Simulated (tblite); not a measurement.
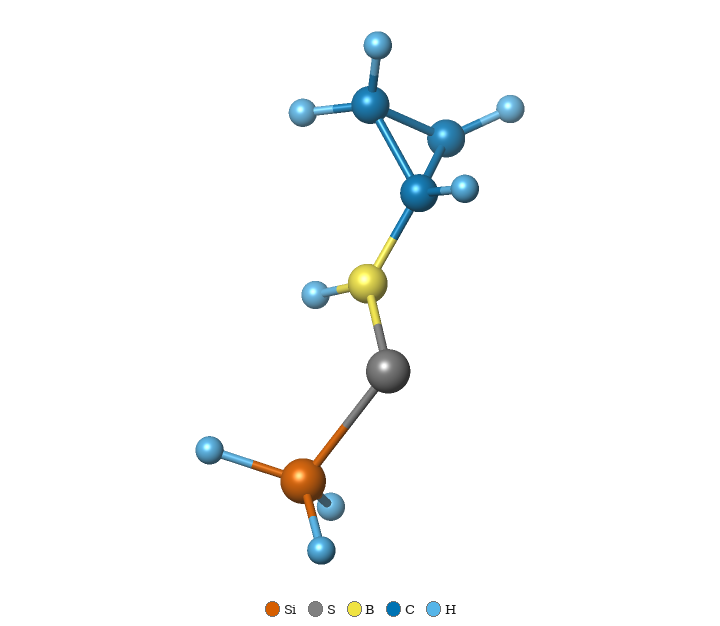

A ball-and-stick model of a molecule. Every bond is drawn as one stick, whatever its order.

State: neutral, doublet. Computed geometry: GFN2-xTB optimisation. A GFN2-xTB frequency run at this geometry shows a minimum.

Identify the structure.

The molecule is C₃H₈BSSi. SMILES: `[SiH3]SB[C@H]1[CH]C1`. Independent rings (smallest set): 1 of 3 members. Among its groups: Si–H bond, B–H bond. The point group is C1. It is an open-shell species. Coordination, clear cases only: 1 Si tetrahedral; 1 S bent; 1 B trigonal planar; 1 C trigonal pyramidal.

The GFN2-xTB harmonic vibrations run behind this (14 atoms in its input) took 1.1 s of wall time on one thread of Intel Xeon at 2.7 GHz, with a peak memory of 0.18 GiB. The host was shared with other jobs.
